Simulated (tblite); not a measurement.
**A workflow on TiH3S3F (SMILES [F][Ti]([SH])([SH])[SH])**

Wanted: a series of 8 runs (GFN1-xTB) of TiH3S3F. The setting varied is the electronic temperature, accuracy. 

The calculation is run with tblite 0.8.0.

6 further runs of the same task are left out: 6 set aside as unsound or not needed.

## (1) The structure to begin with

TiH3S3F has 8 atoms, charge 0, and is taken as a singlet. As SMILES, `[F][Ti]([SH])([SH])[SH]`. Geometry: a rough force-field guess. This is one conformer, not always the lowest.

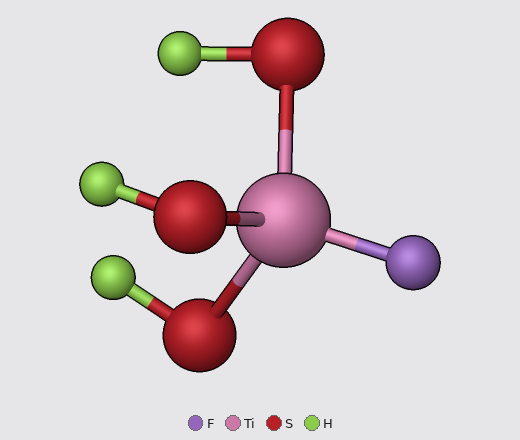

Viewed from a chosen angle; fluorine purple, titanium pink, sulfur red, hydrogen green.

## (2) Energy and gradient at GFN1-xTB (electronic temperature 50 K) (run 1)

The input, xtb_job.py:

```python
# GFN1-xTB energy and gradient with ASE
import json
import numpy as np
from ase import Atoms
from ase.units import Bohr
from tblite.ase import TBLite
from ase.units import kcal, mol as mol_
from ase.units import Debye

atoms = Atoms(["F", "Ti", "S", "S", "S", "H", "H", "H"], positions=Bohr * np.array([
    [-4.275505, 2.872762, 0.030614],
    [-1.376477, 0.907258, -0.003590],
    [0.863227, 1.552599, 3.837467],
    [1.398775, 2.095706, -3.523394],
    [-2.507478, -3.479931, -0.398921],
    [2.820227, -0.131903, 3.118804],
    [3.141481, 0.268341, -2.849329],
    [0.109793, -4.192735, -0.316907],
]))
start = atoms.get_positions()

atoms.calc = TBLite(method="GFN1-xTB", charge=0, electronic_temperature=50)
print(f"Potential energy: {atoms.get_potential_energy() / (kcal / mol_):.6f} kcal/mol")
print(f"Dipole: {np.linalg.norm(atoms.get_dipole_moment()) / Debye:.4f} D")
print("Charges:", np.round(atoms.get_charges(), 4))
print("Forces (eV/angstrom):")
for a, F in zip(atoms, atoms.get_forces()):
    print(f"{a.symbol:<2} {F[0]:11.6f} {F[1]:11.6f} {F[2]:11.6f}")
json.dump(dict(energy=atoms.get_potential_energy(), forces=atoms.get_forces().tolist(), dipole=atoms.get_dipole_moment().tolist(), charges=atoms.get_charges().tolist(),
               symbols=atoms.get_chemical_symbols(), start=start.tolist(), final=atoms.positions.tolist()), open("results.json", "w"))
```

Started as:

```
$ python xtb_job.py
```

The program printed:

```text
------------------------------------------------------------
  cycle        total energy    energy error   density error
------------------------------------------------------------
      1     -17.42388539578  -1.7448645E+01   7.0447485E-01
      2     -25.56331094665  -8.1394256E+00   2.3156562E+00
      3     -18.97704419380   6.5862668E+00   4.2041525E-01
      4     -18.71700143975   2.6004275E-01   3.7771433E-01
      5     -19.14118076329  -4.2417932E-01   2.0178043E-01
      6     -19.13997557724   1.2051861E-03   1.7955765E-01
      7     -19.16466653409  -2.4690957E-02   1.3910536E-01
      8     -19.20400426947  -3.9337735E-02   4.9265929E-02
      9     -19.20927433416  -5.2700647E-03   6.1262584E-03
     10     -19.20937061658  -9.6282417E-05   1.9019338E-03
     11     -19.20937788240  -7.2658269E-06   8.6867270E-04
     12     -19.20937856167  -6.7926193E-07   4.0940420E-04
     13     -19.20937903622  -4.7455135E-07   1.2572961E-05
------------------------------------------------------------

 total:                                   0.007 sec
Potential energy: -12054.067333 kcal/mol
Dipole: 4.4810 D
Charges: [-0.3798  0.6922 -0.2198 -0.2354 -0.219   0.1222  0.1239  0.1156]
Forces (eV/angstrom):
F     1.678031   -1.132588   -0.030646
Ti   -0.665464    0.531340   -0.210957
S     0.586889   -1.264915   -1.567992
S    -0.247253   -1.219879    1.546609
S     2.224126    0.905722    0.184225
H    -1.147683    1.043379    0.519958
H    -0.619168    0.769501   -0.375750
H    -1.809479    0.367440   -0.065447
```

It took 0.14 s on 1 thread of Intel Xeon Platinum 8559C (Emerald Rapids), shared host.

## (3) Energy and forces at GFN1-xTB (run 2)

The input, run.py:

```python
# GFN1-xTB energy and gradient with ASE
import json
import numpy as np
from ase import Atoms
from ase.units import Bohr
from tblite.ase import TBLite
from ase.units import Debye

atoms = Atoms(["F", "Ti", "S", "S", "S", "H", "H", "H"], positions=Bohr * np.array([
    [-4.275505, 2.872762, 0.030614],
    [-1.376477, 0.907258, -0.003590],
    [0.863227, 1.552599, 3.837467],
    [1.398775, 2.095706, -3.523394],
    [-2.507478, -3.479931, -0.398921],
    [2.820227, -0.131903, 3.118804],
    [3.141481, 0.268341, -2.849329],
    [0.109793, -4.192735, -0.316907],
]))
start = atoms.get_positions()

atoms.calc = TBLite(method="GFN1-xTB", electronic_temperature=300)
print(f"Potential energy: {atoms.get_potential_energy():.6f} eV")
print(f"Dipole: {np.linalg.norm(atoms.get_dipole_moment()) / Debye:.4f} D")
for a, q in zip(atoms, atoms.get_charges()):
    print(f"{a.symbol}{a.index + 1} {q:+.4f}")
print("Forces (eV/angstrom):")
for a, F in zip(atoms, atoms.get_forces()):
    print(f"{a.symbol:<2} {F[0]:11.6f} {F[1]:11.6f} {F[2]:11.6f}")
json.dump(dict(energy=atoms.get_potential_energy(), forces=atoms.get_forces().tolist(), dipole=atoms.get_dipole_moment().tolist(), charges=atoms.get_charges().tolist(),
               symbols=atoms.get_chemical_symbols(), start=start.tolist(), final=atoms.positions.tolist()), open("results.json", "w"))
```

Started as:

```
$ python run.py
```

The program printed:

```text
------------------------------------------------------------
  cycle        total energy    energy error   density error
------------------------------------------------------------
      1     -17.42388539578  -1.7448645E+01   7.0447485E-01
      2     -25.56311185930  -8.1392265E+00   2.3155940E+00
      3     -18.97700931705   6.5861025E+00   4.2041842E-01
      4     -18.71702230732   2.5998701E-01   3.7770449E-01
      5     -19.14118255904  -4.2416025E-01   2.0177239E-01
      6     -19.13997818681   1.2043722E-03   1.7954343E-01
      7     -19.16467257808  -2.4694391E-02   1.3909303E-01
      8     -19.20400557330  -3.9332995E-02   4.9258047E-02
      9     -19.20927432950  -5.2687562E-03   6.1264723E-03
     10     -19.20937064916  -9.6319655E-05   1.8982815E-03
     11     -19.20937788434  -7.2351846E-06   8.6774927E-04
     12     -19.20937856296  -6.7862082E-07   4.0877599E-04
     13     -19.20937903623  -4.7326679E-07   1.2436674E-05
------------------------------------------------------------

 total:                                   0.007 sec
Potential energy: -522.713828 eV
Dipole: 4.4810 D
F1 -0.3798
Ti2 +0.6922
S3 -0.2198
S4 -0.2354
S5 -0.2190
H6 +0.1222
H7 +0.1239
H8 +0.1156
Forces (eV/angstrom):
F     1.678031   -1.132588   -0.030646
Ti   -0.665464    0.531340   -0.210957
S     0.586889   -1.264915   -1.567991
S    -0.247252   -1.219879    1.546609
S     2.224126    0.905722    0.184225
H    -1.147683    1.043379    0.519958
H    -0.619168    0.769501   -0.375750
H    -1.809479    0.367440   -0.065447
```

Wall time 0.14 s (1 thread of Intel Xeon Platinum 8559C (Emerald Rapids), shared host).

Runs 3 to 5 aren't shown in full; the table further down has their settings and results.

## (4) The energy at GFN1-xTB (run 6)

The input, job.py:

```python
# GFN1-xTB single point
import json
import numpy as np
from tblite.interface import Calculator

symbols = ["F", "Ti", "S", "S", "S", "H", "H", "H"]
numbers = np.array([9, 22, 16, 16, 16, 1, 1, 1])
positions = np.array([  # bohr
    [-4.275505, 2.872762, 0.030614],
    [-1.376477, 0.907258, -0.003590],
    [0.863227, 1.552599, 3.837467],
    [1.398775, 2.095706, -3.523394],
    [-2.507478, -3.479931, -0.398921],
    [2.820227, -0.131903, 3.118804],
    [3.141481, 0.268341, -2.849329],
    [0.109793, -4.192735, -0.316907],
])

calculator = Calculator("GFN1-xTB", numbers, positions, charge=0, uhf=0)
calculator.set("accuracy", 0.3)
result = calculator.singlepoint()

print(f"Total energy: {result.get('energy') * 27.211386:.8f} eV")
eps = np.atleast_2d(result.get("orbital-energies")) * 27.211386
occ = np.atleast_2d(result.get("orbital-occupations"))
filled = occ.sum(axis=0) if eps.shape[0] == 1 else occ[0]
homo = np.nonzero(filled > 0.5)[0].max()
print(f"HOMO {eps[0, homo]:.4f} eV")
if homo + 1 < eps.shape[1]:
    print(f"LUMO {eps[0, homo + 1]:.4f} eV, gap {eps[0, homo + 1] - eps[0, homo]:.4f} eV")
mu = result.get("dipole") * 2.541746
print(f"dipole: {np.linalg.norm(mu):.4f} D, components " + " ".join(f"{c:.4f}" for c in mu))
q = result.get("charges")
print("Charges:", " ".join(f"{s}{i + 1}={c:+.4f}" for i, (s, c) in enumerate(zip(symbols, q))))
out = {k: np.asarray(result.get(k)).tolist() for k in ("energy", "gradient", "charges", "dipole", "orbital-energies", "orbital-occupations")}
out.update(symbols=symbols, positions=(positions * 0.529177210903).tolist())
json.dump(out, open("results.json", "w"))
```

Started as:

```
$ python job.py
```

The program printed:

```text
------------------------------------------------------------
  cycle        total energy    energy error   density error
------------------------------------------------------------
      1     -17.42388539578  -1.7448645E+01   7.0447485E-01
      2     -25.56311186024  -8.1392265E+00   2.3155940E+00
      3     -18.97700931722   6.5861025E+00   4.2041842E-01
      4     -18.71702230722   2.5998701E-01   3.7770449E-01
      5     -19.14118255903  -4.2416025E-01   2.0177239E-01
      6     -19.13997818680   1.2043722E-03   1.7954343E-01
      7     -19.16467257805  -2.4694391E-02   1.3909303E-01
      8     -19.20400557329  -3.9332995E-02   4.9258047E-02
      9     -19.20927432950  -5.2687562E-03   6.1264723E-03
     10     -19.20937064916  -9.6319655E-05   1.8982815E-03
     11     -19.20937788434  -7.2351847E-06   8.6774927E-04
     12     -19.20937856296  -6.7862083E-07   4.0877599E-04
     13     -19.20937903623  -4.7326682E-07   1.2436674E-05
     14     -19.20937903643  -1.9383251E-10   1.1604142E-05
     15     -19.20937903634   8.0746076E-11   1.4313090E-05
     16     -19.20937903683  -4.8811444E-10   1.9346797E-06
------------------------------------------------------------

 total:                                   0.009 sec
Total energy: -522.71382779 eV
HOMO -11.4640 eV
LUMO -10.1012 eV, gap 1.3628 eV
dipole: 4.4807 D, components 3.6705 -2.5663 0.1368
Charges: F1=-0.3798 Ti2=+0.6923 S3=-0.2198 S4=-0.2354 S5=-0.2190 H6=+0.1222 H7=+0.1239 H8=+0.1156
```

It took 0.12 s on 1 thread of Intel Xeon Platinum 8559C (Emerald Rapids), shared host.

Run 7 isn't shown in full; the table further down has it.

## (5) The energy at GFN1-xTB (run 8)

job.py, as its differences from that of step 4:

```diff
@@ -1,2 +1 @@
-# GFN1-xTB single point
 import json
@@ -18,7 +17,7 @@
 
-calculator = Calculator("GFN1-xTB", numbers, positions, charge=0, uhf=0)
-calculator.set("accuracy", 0.3)
-result = calculator.singlepoint()
+xtb = Calculator("GFN1-xTB", numbers, positions, charge=0, uhf=0)
+xtb.set("accuracy", 0.01)
+result = xtb.singlepoint()
 
-print(f"Total energy: {result.get('energy') * 27.211386:.8f} eV")
+print(f"Energy: {result.get('energy') * 2625.4996:.8f} kJ/mol")
 eps = np.atleast_2d(result.get("orbital-energies")) * 27.211386
```

Started as:

```
$ python job.py
```

The program printed:

```text
------------------------------------------------------------
  cycle        total energy    energy error   density error
------------------------------------------------------------
      1     -17.42388539578  -1.7448645E+01   7.0447485E-01
      2     -25.56311186024  -8.1392265E+00   2.3155940E+00
      3     -18.97700931722   6.5861025E+00   4.2041842E-01
      4     -18.71702230722   2.5998701E-01   3.7770449E-01
      5     -19.14118255903  -4.2416025E-01   2.0177239E-01
      6     -19.13997818680   1.2043722E-03   1.7954343E-01
      7     -19.16467257805  -2.4694391E-02   1.3909303E-01
      8     -19.20400557329  -3.9332995E-02   4.9258047E-02
      9     -19.20927432950  -5.2687562E-03   6.1264723E-03
     10     -19.20937064916  -9.6319655E-05   1.8982815E-03
     11     -19.20937788434  -7.2351847E-06   8.6774927E-04
     12     -19.20937856296  -6.7862083E-07   4.0877599E-04
     13     -19.20937903623  -4.7326682E-07   1.2436674E-05
     14     -19.20937903643  -1.9383251E-10   1.1604142E-05
     15     -19.20937903634   8.0746076E-11   1.4313090E-05
     16     -19.20937903683  -4.8811444E-10   1.9346797E-06
     17     -19.20937903684  -9.6846975E-12   5.2697781E-07
     18     -19.20937903684  -5.6132876E-13   2.5010896E-08
------------------------------------------------------------

 total:                                   0.009 sec
Energy: -50434.21697748 kJ/mol
HOMO -11.4640 eV
LUMO -10.1012 eV, gap 1.3628 eV
dipole: 4.4807 D, components 3.6705 -2.5662 0.1368
Charges: F1=-0.3798 Ti2=+0.6923 S3=-0.2198 S4=-0.2354 S5=-0.2190 H6=+0.1222 H7=+0.1239 H8=+0.1156
```

Wall time 0.12 s (1 thread of Intel Xeon Platinum 8559C (Emerald Rapids), shared host).

## (6) The series

```
run                                     level  electronic temperature  accuracy  energy (Eh)  dipole moment (D)  largest force (eV/Å)  wall time
  1    GFN1-xTB (electronic temperature 50 K)                      50         –   -19.209379               4.48                 2.409     0.14 s
  2                                  GFN1-xTB                     300         –   -19.209379               4.48                 2.409     0.14 s
  3  GFN1-xTB (electronic temperature 1000 K)                    1000         –   -19.209385               4.48                 2.408     0.14 s
  4                     GFN1-xTB (accuracy 3)                       –         3   -19.209379               4.48                 2.409      0.1 s
  5                                  GFN1-xTB                       –         1   -19.209379               4.48                 2.409     0.12 s
  6                                  GFN1-xTB                       –       0.3   -19.209379               4.48                 2.409     0.12 s
  7                                  GFN1-xTB                       –       0.1   -19.209379               4.48                 2.409     0.13 s
  8                                  GFN1-xTB                       –      0.01   -19.209379               4.48                 2.409     0.12 s
```

Convergence of the total energy of singlet TiH3S3F with the accuracy, against the last point:

```
accuracy  from the last (mEh)  wall time
       3               +0.000      0.1 s
       1               +0.000     0.12 s
     0.3               +0.000     0.12 s
     0.1               +0.000     0.13 s
    0.01               +0.000     0.12 s
```

Convergence of the dipole moment of singlet TiH3S3F with the accuracy, against the last point:

```
accuracy  from the last (D)  wall time
       3            +0.0003      0.1 s
       1            +0.0003     0.12 s
     0.3            +0.0000     0.12 s
     0.1            +0.0000     0.13 s
    0.01            +0.0000     0.12 s
```

## (7) What came out

| quantity | value |
| --- | --- |
| run 8, GFN1-xTB: total energy | -19.20938 Eh |
| run 8, GFN1-xTB: dipole moment | 4.48 D |
| run 8, GFN1-xTB: HOMO energy | -11.46 eV |
| run 8, GFN1-xTB: LUMO energy | -10.10 eV |
| run 8, GFN1-xTB: HOMO–LUMO gap | 1.36 eV |
| run 8, GFN1-xTB: largest force on an atom | 2.409 eV/Å |

What this shows: The total energy agrees within 0.001 eV over the runs. All runs together took 1 s, the longest 0.14 s.
